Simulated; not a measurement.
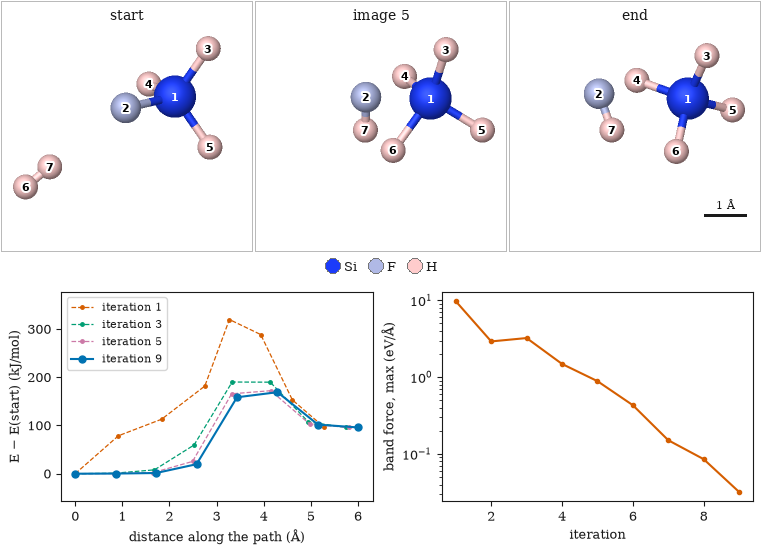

A nudged-elastic-band calculation for SiH5F, made up of SiH₃F and H2. Images are numbered from 0 (start) to 7 (end). The plot follows the band through its iterations. A ball-and-stick model, seen from a free direction.

Theory: RKS CAM-B3LYP/def2-SVP.

Input
```yaml
crystal:
  periodic: [false, false, false]
  atoms:
    - { symbol: Si, position_ang: [0.538342, 0.0, -0.382022] }
    - { symbol: F, position_ang: [-0.240397, 0.0, 1.044898] }
    - { symbol: H, position_ang: [1.997986, 0.0, -0.114717] }
    - { symbol: H, position_ang: [0.146728, 1.219791, -1.130547] }
    - { symbol: H, position_ang: [0.146728, -1.219791, -1.130547] }
    - { symbol: H, position_ang: [-3.121181, 0.0, 2.241666] }
    - { symbol: H, position_ang: [-2.402507, 0.0, 1.98277] }
basis:
  gaussian: { orbitals: def2-SVP }
hamiltonian:
  xc: cam_b3lyp
neb:
  order_check: false
  images: 6
  f_tol: 0.05
  max_iterations: 60
  climbing: false
  final_atoms:
    - { symbol: Si, position_ang: [-0.13881832, -0.3354794, -0.3497301] }
    - { symbol: F, position_ang: [-0.76532594, 1.1914656, 2.17407739] }
    - { symbol: H, position_ang: [1.0629375, -0.48997021, 0.50619233] }
    - { symbol: H, position_ang: [-0.30620575, 1.07328885, -0.78326667] }
    - { symbol: H, position_ang: [-0.0108729, -1.21076252, -1.54651848] }
    - { symbol: H, position_ang: [-1.35008006, -0.77480665, 0.40403527] }
    - { symbol: H, position_ang: [-1.42593554, 0.54626433, 2.10671125] }
  initial_path:
    images:
      - { positions_ang: [[0.538342, 0.0, -0.382022], [-0.240397, 0.0, 1.044898], [1.997986, 0.0, -0.114717], [0.146728, 1.219791, -1.130547], [0.146728, -1.219791, -1.130547], [-3.121181, 0.0, 2.241666], [-2.402507, 0.0, 1.98277]] }
      - { positions_ang: [[0.39630737, 0.0, -0.25724493], [-0.22860595, 0.0, 1.31199903], [1.84646131, 0.0, -0.15542155], [-0.06117859, 1.21167929, -0.95409257], [-0.06117859, -1.21167929, -0.95409257], [-2.7108068, 0.0, 1.71504677], [-2.11529974, 0.0, 1.80530682]] }
      - { positions_ang: [[0.25427274, 0.0, -0.13246785], [-0.2168149, 0.0, 1.57910006], [1.69493662, 0.0, -0.1961261], [-0.26908519, 1.20356757, -0.77763814], [-0.26908519, -1.20356757, -0.77763814], [-2.30043261, 0.0, 1.18842754], [-1.82809248, 0.0, 1.62784363]] }
      - { positions_ang: [[0.11223811, 0.0, -0.00769078], [-0.20502385, 0.0, 1.84620109], [1.54341194, 0.0, -0.23683064], [-0.47699178, 1.19545586, -0.60118371], [-0.47699178, -1.19545586, -0.60118371], [-1.89005841, 0.0, 0.6618083], [-1.54088522, 0.0, 1.45038045]] }
      - { positions_ang: [[0.01550092, -0.04792563, -0.00307765], [-0.2800137, 0.17020937, 2.00751243], [1.40983358, -0.06999574, -0.14812931], [-0.5416966, 1.17452698, -0.55157224], [-0.4995062, -1.19416607, -0.66060821], [-1.63704399, -0.11068666, 0.39928963], [-1.40137501, 0.07803776, 1.46808634]] }
      - { positions_ang: [[-0.03593883, -0.14377688, -0.11862846], [-0.44178444, 0.51062812, 2.06303409], [1.29420155, -0.20998723, 0.0699779], [-0.46319965, 1.14078093, -0.62880371], [-0.33662843, -1.19969822, -0.95591163], [-1.54138935, -0.33205999, 0.40087151], [-1.40956185, 0.23411328, 1.68096131]] }
      - { positions_ang: [[-0.08737857, -0.23962814, -0.23417928], [-0.60355519, 0.85104686, 2.11855574], [1.17856953, -0.34997872, 0.28808512], [-0.3847027, 1.10703489, -0.70603519], [-0.17375067, -1.20523037, -1.25121506], [-1.4457347, -0.55343332, 0.40245339], [-1.4177487, 0.39018881, 1.89383628]] }
      - { positions_ang: [[-0.13881832, -0.3354794, -0.3497301], [-0.76532594, 1.1914656, 2.17407739], [1.0629375, -0.48997021, 0.50619233], [-0.30620575, 1.07328885, -0.78326667], [-0.0108729, -1.21076252, -1.54651848], [-1.35008006, -0.77480665, 0.40403527], [-1.42593554, 0.54626433, 2.10671125]] }
```

Run as
```bash
dft run input.yaml --threads 1 --pin off --max-ram 2048MiB --backend cpu --events-out ev --progress --plain --runs-dir out
```

Question: Judge this run.

Answer: The run is converged, with reservations. The band converged in 9 iterations. The largest component of the band force went from 9.7 to 0.032 eV/Å. No image climbed, so unless symmetry puts the highest image on the saddle point, the true maximum along this path can be higher. The first iteration put the highest image at 319.8 kJ/mol. The energy climbs by 169.1 kJ/mol to image 5 and then falls by 73.2 kJ/mol, so the end point sits at +95.9 kJ/mol.

Limits of the set-up: the start holds two separate molecules, 2.4 Å apart at their closest, whose relative position is a soft coordinate and is computed without a dispersion correction.

Cost: 60 s on 1 thread of Arm Neoverse V2, with other jobs on the host, peak memory 0.11 GiB.
